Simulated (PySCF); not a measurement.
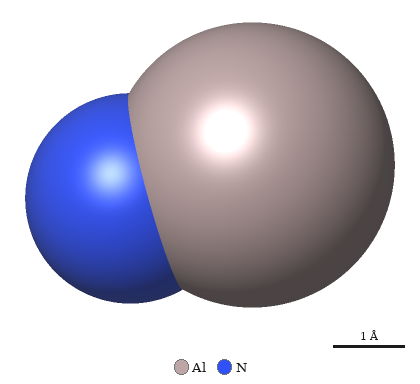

A diatomic species, drawn at its PBE/def2-SVPD (UKS) bond length. The species has charge −1 and is a spin doublet. Singly occupied orbitals: π↑. Program: PySCF 2.14.0; Al def2-SVPD, N def2-SVPD; non-relativistic.

Give the equilibrium distance, the harmonic wavenumber and the dissociation energy to ground-configuration atoms with CCSD(T)/def2-SVPD (ROHF); CCSD/def2-SVPD (ROHF); PBE/def2-SVPD (UKS).

The species is AlN(-).

```csv
level,r_e (Å),ω_e (cm⁻¹),D_e (eV)
CCSD(T)/def2-SVPD (ROHF),1.806,800,3.89
CCSD/def2-SVPD (ROHF),1.792,836,3.63
PBE/def2-SVPD (UKS),1.802,804,4.85
```
